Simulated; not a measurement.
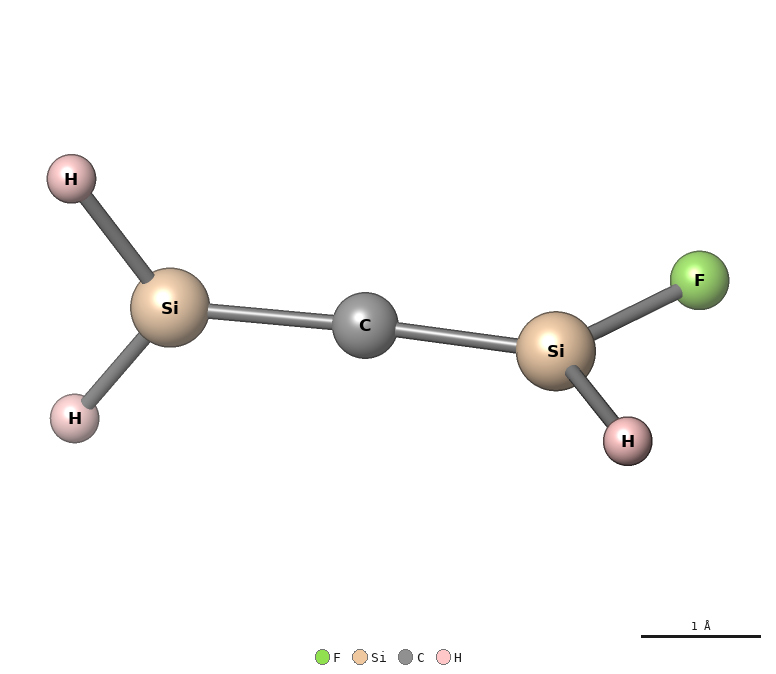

Distant atoms are faded towards the background colour. Computed geometry: PBE0-D4/def2-TZVP optimisation. No frequency run is at hand to confirm it as a minimum. Masses are those of the most abundant isotopes; constants are for the rigid equilibrium geometry.

### Classify the rotor and give the rotational constants (GHz).

An asymmetric top (Cs): A = 25.4, B = 1.73, C = 1.66 GHz. Ray's parameter κ is −0.99, close to the prolate limit.

Cost: the PBE0-D4/def2-TZVP run behind this (7 atoms in its input) took 14 s (wall time) on 2 threads of AMD EPYC 9R45. The host was shared, and the program was a development build.
